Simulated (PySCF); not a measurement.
# C2H3BO2: NMR shifts at several levels of theory

Aim: compute the NMR shifts of C2H3BO2 (`C#CB(O)O`) at several levels, and see how far they spread and what each costs.

The runs use PySCF 2.14.0, with density-fitted response routines of our own; the level of theory stands in each step. All values are computed, except where a source is named. Atoms are numbered from 0 throughout.

### 1 Starting geometry

8 atoms, charge 0, multiplicity 1; geometry from: GFN2-xTB. The atoms were then displaced at random by about 0.01 Å, so the start is not that level's minimum.

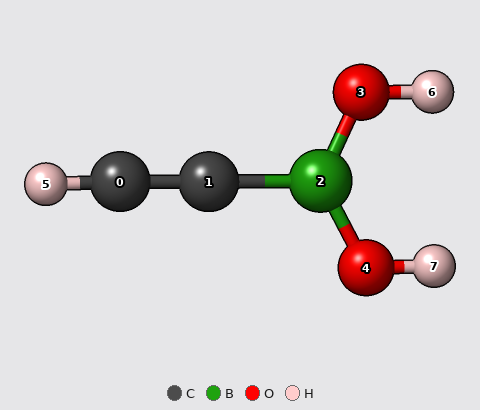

The starting geometry (carbon dark grey, boron green, oxygen red, hydrogen pink), atoms numbered; sticks join atoms by distance.

### 2 Geometry optimisation at PBE0-D3(BJ)/def2-SVP

What the job is given:

```
{"job": {"xc": "PBE0", "basis": "def2-SVP", "d3": "d3bj", "grid": 1, "shake": 0.01, "kind": "geom"}, "charge": 0, "multiplicity": 1}
C      2.295160     0.171720    -0.034910
C      1.072500     0.089360    -0.021810
B     -0.467680    -0.039600    -0.004750
O     -0.971670    -0.753990     1.005920
O     -1.153510     0.565880    -0.992790
H      3.318320     0.291430    -0.057940
H     -1.950020    -0.829930     1.018590
H     -2.087970     0.485990    -0.964770
```

Launch:

```console
OMP_NUM_THREADS=1 python probes_run.py task.json out
```

One launch serves the whole session: the jobs run in the order shown.

The log of the run:

```text
step   0  E = -252.88017031  max force = 0.060768
step   1  E = -252.88248477  max force = 0.020777
step   2  E = -252.88316855  max force = 0.008254
step   3  E = -252.88358074  max force = 0.010989
step   4  E = -252.88382253  max force = 0.002625
step   5  E = -252.88388936  max force = 0.001190
step   6  E = -252.88389925  max force = 0.000603
step   7  E = -252.88390253  max force = 0.000339
optimisation converged
```

Run time: 17 s. Hardware: 1 thread of Arm Neoverse V1, shared host; peak memory 0.35 GiB.

Along the way:

| step | energy from step 0 (eV) | largest force component (eV/Å) |
| --- | --- | --- |
| 0 | 0.0000 | 3.1248 |
| 1 | -0.0630 | 1.0684 |
| 2 | -0.0816 | 0.4244 |
| 3 | -0.0928 | 0.5651 |
| 4 | -0.0994 | 0.1350 |
| 5 | -0.1012 | 0.0612 |
| 6 | -0.1015 | 0.0310 |
| 7 | -0.1016 | 0.0174 |

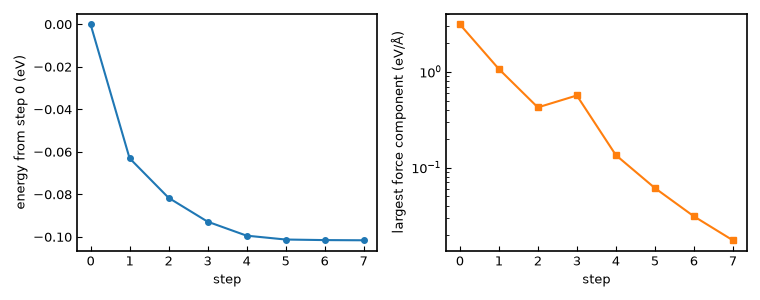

Energy and largest force along the relaxation.

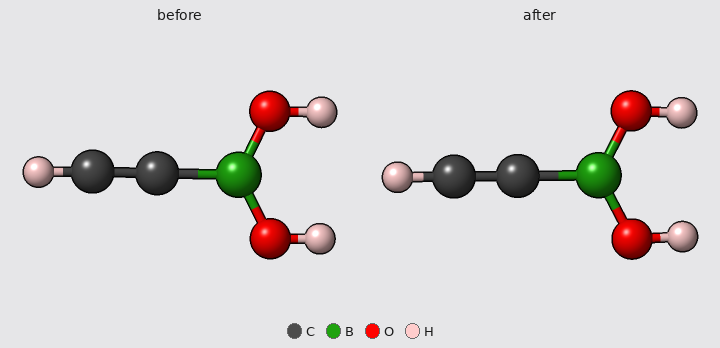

The geometry before (left) and after (right).

Distances of close pairs at the start and the end, largest changes first:

| bond | before (Å) | after (Å) | change (Å) |
| --- | --- | --- | --- |
| C0–H5 | 1.030 | 1.075 | +0.045 |
| B2–O3 | 1.336 | 1.362 | +0.025 |
| O4–H7 | 0.938 | 0.962 | +0.023 |
| O3–H6 | 0.981 | 0.962 | -0.020 |
| B2–O4 | 1.347 | 1.361 | +0.015 |
| C0–C1 | 1.226 | 1.215 | -0.010 |
| C1–B2 | 1.546 | 1.541 | -0.004 |

The end geometry stands in the next job.

| at the end point | value |
| --- | --- |
| point group (found at 0.08 Å tolerance) | C2v |
| rotational constants (GHz, main isotopes) | 10.240, 3.674, 2.704 |
| dipole moment (D) | 2.65 |

### 3 NMR shieldings: HF/pcSseg-2

What the job is given:

```
{"job": {"kind": "nmr", "xc": "HF", "basis": "pcSseg-2", "pop": false}, "charge": 0, "multiplicity": 1}
C      2.284093     0.281482    -0.043173
C      1.078243     0.132581    -0.021032
B     -0.451040    -0.058859     0.004148
O     -0.980667    -0.782972     1.028277
O     -1.170719     0.507884    -1.002927
H      3.350814     0.415425    -0.064897
H     -1.936324    -0.886454     1.002978
H     -2.121391     0.371369    -0.954027
```

Method: GIAO HF/pcSseg-2 NMR shielding, non-relativistic, gas phase.

The log of the run:

```text
final grid: 72160 points
cycle   1  E = -251.9430120836  dE =  8.399e-01  |g| = 6.807e-01  |ddm| = 2.336e+00
cycle   2  E = -252.0264028586  dE = -8.339e-02  |g| = 3.551e-01  |ddm| = 7.217e-01
cycle   3  E = -252.0471817323  dE = -2.078e-02  |g| = 6.385e-02  |ddm| = 2.073e-01
cycle   4  E = -252.0483929253  dE = -1.211e-03  |g| = 1.547e-02  |ddm| = 7.811e-02
cycle   5  E = -252.0484640572  dE = -7.113e-05  |g| = 6.469e-03  |ddm| = 2.367e-02
cycle   6  E = -252.0484776513  dE = -1.359e-05  |g| = 2.181e-03  |ddm| = 7.975e-03
cycle   7  E = -252.0484808229  dE = -3.172e-06  |g| = 8.770e-04  |ddm| = 2.871e-03
cycle   8  E = -252.0484821117  dE = -1.289e-06  |g| = 4.477e-04  |ddm| = 1.594e-03
cycle   9  E = -252.0484825242  dE = -4.125e-07  |g| = 1.742e-04  |ddm| = 1.162e-03
cycle  10  E = -252.0484825784  dE = -5.418e-08  |g| = 4.053e-05  |ddm| = 5.103e-04
cycle  11  E = -252.0484825800  dE = -1.605e-09  |g| = 7.969e-06  |ddm| = 1.363e-04
cycle  12  E = -252.0484825801  dE = -3.189e-11  |g| = 2.488e-06  |ddm| = 1.647e-05
converged SCF energy = -252.0484825801

GIAO shielding tensors (ppm)
atom      isotropic    diamagn.    paramagn.     s11        s22        s33       span
  0 C       92.445     261.594    -169.150      6.851     25.637    244.845    237.994
  1 C      106.019     264.496    -158.476      0.417     19.093    298.549    298.132
  2 B       92.759     193.489    -100.730     82.909     92.647    102.721     19.812
  3 O      233.278     382.756    -149.478    144.684    271.908    283.242    138.558
  4 O      233.079     382.764    -149.685    144.445    271.749    283.043    138.597
  5 H       29.200      33.001      -3.801     24.396     24.557     38.647     14.251
  6 H       28.779      30.467      -1.688     22.003     24.428     39.906     17.903
  7 H       28.775      30.466      -1.692     22.002     24.410     39.912     17.911
```

It took 8.6 s on 1 thread of Arm Neoverse V1, shared host; peak memory 0.88 GiB.

Shifts follow as δ = σ(reference) − σ, with reference shieldings (ppm) from runs at the same level and on the same kind of geometry: ¹H TMS 31.68, ¹³C TMS 191.5, ¹⁷O H2O 326.3, ¹¹B BF3·OEt2 114.5. The references are single molecules in the gas phase, so shifts against H2O, NH3, PH3, H3PO4 or CFCl3 are not on the usual liquid scales and can be off by tens of ppm. Atoms listed in one row are averaged.

| atoms | environment | σ (ppm) | δ (ppm) |
| --- | --- | --- | --- |
| C0 | terminal alkyne carbon | 92.4 | 99.0 |
| C1 | alkyne carbon | 106.0 | 85.5 |
| H6, H7 | hydrogen on an oxygen bonded to B | 28.78 | 2.91 |
| H5 | hydrogen on a terminal alkyne carbon | 29.20 | 2.48 |
| B2 | boron bonded to C, 2 O | 92.8 | 21.8 |
| O3, O4 | oxygen bonded to B, H | 233.2 | 93.2 |

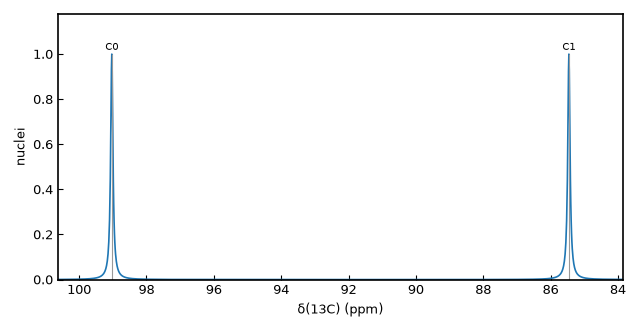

¹³C lines at the computed shifts, without couplings. Lines are broadened to a width of 0.08 ppm (Lorentzian).

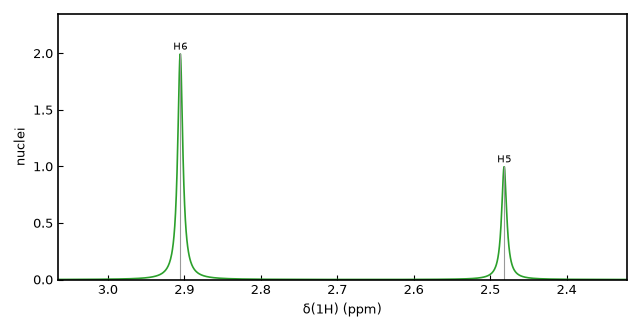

¹H lines at the computed shifts, without couplings. Lines are broadened to a width of 0.01 ppm (Lorentzian).

### 4 NMR shieldings: LDA/pcSseg-2

The job, as its differences from that of step 3:

```diff
@@ -1,2 +1,2 @@
-{"job": {"kind": "nmr", "xc": "HF", "basis": "pcSseg-2", "pop": false}, "charge": 0, "multiplicity": 1}
+{"job": {"kind": "nmr", "xc": "LDA", "basis": "pcSseg-2", "pop": false}, "charge": 0, "multiplicity": 1}
 C      2.284093     0.281482    -0.043173
```

Method: GIAO LDA/pcSseg-2 NMR shielding, non-relativistic, gas phase.

The log of the run:

```text
coarse grid: 7296 points
cycle   1  E = -251.1917735729  dE =  6.598e-01  |g| = 1.098e+00  |ddm| = 2.746e+00
cycle   2  E = -250.5256528692  dE =  6.661e-01  |g| = 2.122e+00  |ddm| = 1.920e+00
cycle   3  E = -251.3754525719  dE = -8.498e-01  |g| = 3.784e-01  |ddm| = 1.381e+00
cycle   4  E = -251.4036159103  dE = -2.816e-02  |g| = 2.169e-01  |ddm| = 4.051e-01
cycle   5  E = -251.4142008020  dE = -1.058e-02  |g| = 6.652e-02  |ddm| = 1.417e-01
cycle   6  E = -251.4153088052  dE = -1.108e-03  |g| = 8.418e-03  |ddm| = 6.840e-02
cycle   7  E = -251.4153254059  dE = -1.660e-05  |g| = 2.775e-03  |ddm| = 9.163e-03
cycle   8  E = -251.4153272516  dE = -1.846e-06  |g| = 4.268e-04  |ddm| = 2.584e-03
final grid: 72160 points
cycle   9  E = -251.4070595705  dE = -8.964e-05  |g| = 8.274e-03  |ddm| = 3.954e-02
cycle  10  E = -251.4070302885  dE =  2.928e-05  |g| = 1.539e-02  |ddm| = 1.205e-02
cycle  11  E = -251.4070692353  dE = -3.895e-05  |g| = 2.257e-03  |ddm| = 7.400e-03
cycle  12  E = -251.4070698674  dE = -6.322e-07  |g| = 1.666e-03  |ddm| = 2.696e-03
cycle  13  E = -251.4070705466  dE = -6.791e-07  |g| = 2.672e-04  |ddm| = 9.842e-04
cycle  14  E = -251.4070705659  dE = -1.936e-08  |g| = 3.046e-05  |ddm| = 3.210e-04
cycle  15  E = -251.4070705660  dE = -1.219e-10  |g| = 1.879e-05  |ddm| = 2.710e-05
converged SCF energy = -251.4070705660

GIAO shielding tensors (ppm)
atom      isotropic    diamagn.    paramagn.     s11        s22        s33       span
  0 C       82.227     260.807    -178.580     -4.948      5.937    245.691    250.640
  1 C       85.805     262.744    -176.939    -16.978    -11.278    285.672    302.650
  2 B       73.178     194.536    -121.357     58.095     74.034     87.406     29.311
  3 O      190.525     382.547    -192.023     82.939    243.107    245.529    162.590
  4 O      190.303     382.558    -192.255     82.771    242.761    245.379    162.607
  5 H       29.012      32.470      -3.458     24.326     24.557     38.152     13.826
  6 H       27.675      30.912      -3.237     22.798     23.718     36.508     13.710
  7 H       27.669      30.908      -3.238     22.795     23.697     36.515     13.720
```

Wall time 19 s (1 thread of Arm Neoverse V1, shared host); peak memory 0.88 GiB.

Key values: δ C0 98.1, C1 94.5, B2 17.8, O3 144.0, H6 3.10, H5 1.76 ppm (means over like atoms).

### 5 NMR shieldings: PBE/pcSseg-2

The job, as its differences from that of step 4:

```diff
@@ -1,2 +1,2 @@
-{"job": {"kind": "nmr", "xc": "LDA", "basis": "pcSseg-2", "pop": false}, "charge": 0, "multiplicity": 1}
+{"job": {"kind": "nmr", "xc": "PBE", "basis": "pcSseg-2", "pop": false}, "charge": 0, "multiplicity": 1}
 C      2.284093     0.281482    -0.043173
```

Level: GIAO PBE/pcSseg-2 NMR shielding, non-relativistic, gas phase.

The log of the run:

```text
coarse grid: 7296 points
cycle   1  E = -252.9556574499  dE =  6.754e-01  |g| = 1.084e+00  |ddm| = 2.118e+00
cycle   2  E = -252.3284971190  dE =  6.272e-01  |g| = 2.059e+00  |ddm| = 1.780e+00
cycle   3  E = -253.1373305533  dE = -8.088e-01  |g| = 3.673e-01  |ddm| = 1.313e+00
cycle   4  E = -253.1639594049  dE = -2.663e-02  |g| = 2.098e-01  |ddm| = 3.603e-01
cycle   5  E = -253.1738336999  dE = -9.874e-03  |g| = 6.416e-02  |ddm| = 1.385e-01
cycle   6  E = -253.1748775326  dE = -1.044e-03  |g| = 7.757e-03  |ddm| = 5.666e-02
cycle   7  E = -253.1748920823  dE = -1.455e-05  |g| = 2.464e-03  |ddm| = 7.923e-03
cycle   8  E = -253.1748935193  dE = -1.437e-06  |g| = 4.145e-04  |ddm| = 2.410e-03
final grid: 72160 points
cycle   9  E = -253.1714081931  dE = -1.164e-04  |g| = 7.723e-03  |ddm| = 4.676e-02
cycle  10  E = -253.1713872402  dE =  2.095e-05  |g| = 1.263e-02  |ddm| = 1.735e-02
cycle  11  E = -253.1714221561  dE = -3.492e-05  |g| = 2.077e-03  |ddm| = 8.485e-03
cycle  12  E = -253.1714227483  dE = -5.922e-07  |g| = 1.041e-03  |ddm| = 2.177e-03
cycle  13  E = -253.1714229214  dE = -1.731e-07  |g| = 6.541e-04  |ddm| = 9.340e-04
cycle  14  E = -253.1714230296  dE = -1.081e-07  |g| = 4.944e-05  |ddm| = 3.796e-04
cycle  15  E = -253.1714230299  dE = -3.898e-10  |g| = 2.724e-05  |ddm| = 6.051e-05
converged SCF energy = -253.1714230299

GIAO shielding tensors (ppm)
atom      isotropic    diamagn.    paramagn.     s11        s22        s33       span
  0 C       87.581     263.975    -176.394      2.282     13.185    247.276    244.994
  1 C       91.492     265.073    -173.580     -9.104     -2.556    286.136    295.240
  2 B       75.738     193.834    -118.096     60.555     78.171     88.489     27.934
  3 O      193.365     382.982    -189.617     91.529    242.170    246.396    154.867
  4 O      193.149     382.994    -189.845     91.354    242.030    246.064    154.709
  5 H       29.339      32.058      -2.720     24.625     24.846     38.545     13.920
  6 H       28.301      31.405      -3.105     23.480     24.416     37.006     13.527
  7 H       28.295      31.401      -3.106     23.477     24.395     37.013     13.536
```

Wall time 22 s (1 thread of Arm Neoverse V1, shared host); peak memory 0.74 GiB.

This run: δ C0 91.8, C1 87.9, B2 17.0, O3 134.6, H6 2.88, H5 1.84 ppm (means over like atoms).

### 6 Shielding tensors: BLYP/pcSseg-2

The job, as its differences from that of step 5:

```diff
@@ -1,2 +1,2 @@
-{"job": {"kind": "nmr", "xc": "PBE", "basis": "pcSseg-2", "pop": false}, "charge": 0, "multiplicity": 1}
+{"job": {"kind": "nmr", "xc": "BLYP", "basis": "pcSseg-2", "pop": false}, "charge": 0, "multiplicity": 1}
 C      2.284093     0.281482    -0.043173
```

With the program's defaults for keys left out, this is: GIAO BLYP/pcSseg-2 NMR shielding, non-relativistic, gas phase.

The log of the run:

```text
coarse grid: 7296 points
cycle   1  E = -253.1662748159  dE =  6.974e-01  |g| = 1.174e+00  |ddm| = 2.088e+00
cycle   2  E = -252.3776947551  dE =  7.886e-01  |g| = 2.281e+00  |ddm| = 1.960e+00
cycle   3  E = -253.3788036906  dE = -1.001e+00  |g| = 3.715e-01  |ddm| = 1.476e+00
cycle   4  E = -253.4007661019  dE = -2.196e-02  |g| = 2.564e-01  |ddm| = 3.989e-01
cycle   5  E = -253.4157253806  dE = -1.496e-02  |g| = 7.798e-02  |ddm| = 1.731e-01
cycle   6  E = -253.4172554646  dE = -1.530e-03  |g| = 9.494e-03  |ddm| = 6.967e-02
cycle   7  E = -253.4172794802  dE = -2.402e-05  |g| = 2.308e-03  |ddm| = 8.783e-03
cycle   8  E = -253.4172806720  dE = -1.192e-06  |g| = 5.205e-04  |ddm| = 2.483e-03
final grid: 72160 points
cycle   9  E = -253.4178042766  dE = -1.072e-04  |g| = 6.410e-03  |ddm| = 4.084e-02
cycle  10  E = -253.4177911027  dE =  1.317e-05  |g| = 1.027e-02  |ddm| = 1.404e-02
cycle  11  E = -253.4178108717  dE = -1.977e-05  |g| = 2.903e-03  |ddm| = 7.386e-03
cycle  12  E = -253.4178125292  dE = -1.657e-06  |g| = 1.387e-03  |ddm| = 2.758e-03
cycle  13  E = -253.4178129735  dE = -4.443e-07  |g| = 4.259e-04  |ddm| = 8.968e-04
cycle  14  E = -253.4178130155  dE = -4.200e-08  |g| = 4.499e-05  |ddm| = 2.986e-04
cycle  15  E = -253.4178130157  dE = -2.548e-10  |g| = 2.903e-05  |ddm| = 4.845e-05
converged SCF energy = -253.4178130157

GIAO shielding tensors (ppm)
atom      isotropic    diamagn.    paramagn.     s11        s22        s33       span
  0 C       86.104     262.079    -175.975     -0.243     11.448    247.109    247.352
  1 C       89.084     263.848    -174.764    -12.997     -5.928    286.177    299.174
  2 B       73.759     192.161    -118.402     59.106     75.875     86.297     27.191
  3 O      193.099     382.581    -189.482     95.029    236.853    247.414    152.385
  4 O      192.879     382.596    -189.717     94.847    236.694    247.096    152.250
  5 H       29.524      32.509      -2.985     24.866     25.072     38.634     13.768
  6 H       28.572      31.719      -3.147     23.772     24.716     37.229     13.457
  7 H       28.566      31.714      -3.148     23.770     24.695     37.235     13.466
```

Run time: 22 s. Hardware: 1 thread of Arm Neoverse V1, shared host; peak memory 0.74 GiB.

In short: δ C0 88.9, C1 85.9, B2 17.4, O3 132.2, H6 2.81, H5 1.85 ppm (means over like atoms).

### 7 Shielding tensors: BP86/pcSseg-2

The job, as its differences from that of step 6:

```diff
@@ -1,2 +1,2 @@
-{"job": {"kind": "nmr", "xc": "BLYP", "basis": "pcSseg-2", "pop": false}, "charge": 0, "multiplicity": 1}
+{"job": {"kind": "nmr", "xc": "BP86", "basis": "pcSseg-2", "pop": false}, "charge": 0, "multiplicity": 1}
 C      2.284093     0.281482    -0.043173
```

With the program's defaults for keys left out, this is: GIAO BP86/pcSseg-2 NMR shielding, non-relativistic, gas phase.

The log of the run:

```text
coarse grid: 7296 points
cycle   1  E = -253.2434603895  dE =  6.807e-01  |g| = 1.099e+00  |ddm| = 2.105e+00
cycle   2  E = -252.6300462758  dE =  6.134e-01  |g| = 2.058e+00  |ddm| = 1.779e+00
cycle   3  E = -253.4299920240  dE = -7.999e-01  |g| = 3.634e-01  |ddm| = 1.276e+00
cycle   4  E = -253.4564230601  dE = -2.643e-02  |g| = 2.054e-01  |ddm| = 3.787e-01
cycle   5  E = -253.4660200390  dE = -9.597e-03  |g| = 6.182e-02  |ddm| = 1.397e-01
cycle   6  E = -253.4669862548  dE = -9.662e-04  |g| = 7.701e-03  |ddm| = 6.031e-02
cycle   7  E = -253.4669994367  dE = -1.318e-05  |g| = 2.567e-03  |ddm| = 7.733e-03
cycle   8  E = -253.4670009625  dE = -1.526e-06  |g| = 4.030e-04  |ddm| = 2.395e-03
final grid: 72160 points
cycle   9  E = -253.4660436804  dE = -1.046e-04  |g| = 3.693e-03  |ddm| = 5.843e-02
cycle  10  E = -253.4660408973  dE =  2.783e-06  |g| = 4.706e-03  |ddm| = 8.814e-03
cycle  11  E = -253.4660446434  dE = -3.746e-06  |g| = 3.097e-03  |ddm| = 4.876e-03
cycle  12  E = -253.4660469182  dE = -2.275e-06  |g| = 8.057e-04  |ddm| = 2.592e-03
cycle  13  E = -253.4660470754  dE = -1.572e-07  |g| = 1.299e-04  |ddm| = 7.078e-04
cycle  14  E = -253.4660470783  dE = -2.875e-09  |g| = 6.641e-05  |ddm| = 1.051e-04
cycle  15  E = -253.4660470789  dE = -6.480e-10  |g| = 2.530e-05  |ddm| = 3.612e-05
converged SCF energy = -253.4660470789

GIAO shielding tensors (ppm)
atom      isotropic    diamagn.    paramagn.     s11        s22        s33       span
  0 C       87.721     262.062    -174.341      2.395     13.531    247.237    244.842
  1 C       91.821     263.800    -171.980     -8.651     -1.950    286.063    294.714
  2 B       76.441     193.999    -117.559     61.718     78.927     88.677     26.959
  3 O      194.071     382.186    -188.115     93.052    242.871    246.291    153.240
  4 O      193.855     382.201    -188.346     92.874    242.728    245.964    153.091
  5 H       29.374      32.572      -3.198     24.676     24.884     38.563     13.888
  6 H       28.384      31.330      -2.946     23.522     24.501     37.129     13.607
  7 H       28.378      31.326      -2.948     23.519     24.480     37.135     13.616
```

Run time: 22 s. Hardware: 1 thread of Arm Neoverse V1, shared host; peak memory 0.74 GiB.

In short: δ C0 91.5, C1 87.4, B2 16.9, O3 132.1, H6 2.85, H5 1.86 ppm (means over like atoms).

### 8 Nuclear shieldings: OPBE/pcSseg-2

The job, as its differences from that of step 7:

```diff
@@ -1,2 +1,2 @@
-{"job": {"kind": "nmr", "xc": "BP86", "basis": "pcSseg-2", "pop": false}, "charge": 0, "multiplicity": 1}
+{"job": {"kind": "nmr", "xc": "OPBE", "basis": "pcSseg-2", "pop": false}, "charge": 0, "multiplicity": 1}
 C      2.284093     0.281482    -0.043173
```

Method: GIAO OPBE/pcSseg-2 NMR shielding, non-relativistic, gas phase.

The log of the run:

```text
coarse grid: 7296 points
cycle   1  E = -253.1350247508  dE =  6.504e-01  |g| = 1.003e+00  |ddm| = 2.144e+00
cycle   2  E = -252.6658023587  dE =  4.692e-01  |g| = 1.798e+00  |ddm| = 1.554e+00
cycle   3  E = -253.2922622766  dE = -6.265e-01  |g| = 3.607e-01  |ddm| = 1.173e+00
cycle   4  E = -253.3209346796  dE = -2.867e-02  |g| = 1.769e-01  |ddm| = 3.166e-01
cycle   5  E = -253.3280877642  dE = -7.153e-03  |g| = 5.020e-02  |ddm| = 1.133e-01
cycle   6  E = -253.3287321071  dE = -6.443e-04  |g| = 6.381e-03  |ddm| = 4.104e-02
cycle   7  E = -253.3287413154  dE = -9.208e-06  |g| = 2.604e-03  |ddm| = 8.147e-03
final grid: 72160 points
cycle   8  E = -253.3246997579  dE = -2.164e-04  |g| = 1.968e-02  |ddm| = 1.291e-01
cycle   9  E = -253.3245304964  dE =  1.693e-04  |g| = 3.645e-02  |ddm| = 2.507e-02
cycle  10  E = -253.3247722951  dE = -2.418e-04  |g| = 1.122e-03  |ddm| = 1.554e-02
cycle  11  E = -253.3247725109  dE = -2.158e-07  |g| = 7.034e-04  |ddm| = 1.645e-03
cycle  12  E = -253.3247725675  dE = -5.658e-08  |g| = 5.336e-04  |ddm| = 6.604e-04
cycle  13  E = -253.3247726392  dE = -7.170e-08  |g| = 1.063e-04  |ddm| = 3.833e-04
cycle  14  E = -253.3247726420  dE = -2.868e-09  |g| = 3.054e-05  |ddm| = 7.820e-05
cycle  15  E = -253.3247726422  dE = -1.847e-10  |g| = 9.222e-06  |ddm| = 1.980e-05
converged SCF energy = -253.3247726422

GIAO shielding tensors (ppm)
atom      isotropic    diamagn.    paramagn.     s11        s22        s33       span
  0 C       94.743     268.775    -174.033     12.528     22.806    248.894    236.365
  1 C       99.078     269.844    -170.765      2.190      8.794    286.251    284.061
  2 B       81.614     196.093    -114.479     67.130     85.020     92.692     25.562
  3 O      201.647     385.283    -183.636    101.525    251.230    252.185    150.661
  4 O      201.437     385.291    -183.854    101.342    251.109    251.859    150.516
  5 H       29.321      31.277      -1.955     24.525     24.753     38.686     14.161
  6 H       28.283      31.112      -2.828     23.292     24.395     37.163     13.872
  7 H       28.277      31.106      -2.828     23.290     24.373     37.169     13.879
```

Run time: 23 s. Hardware: 1 thread of Arm Neoverse V1, shared host; peak memory 0.69 GiB.

Key values: δ C0 89.7, C1 85.3, B2 16.1, O3 127.7, H6 2.92, H5 1.88 ppm (means over like atoms).

[end of part 1 of 2]
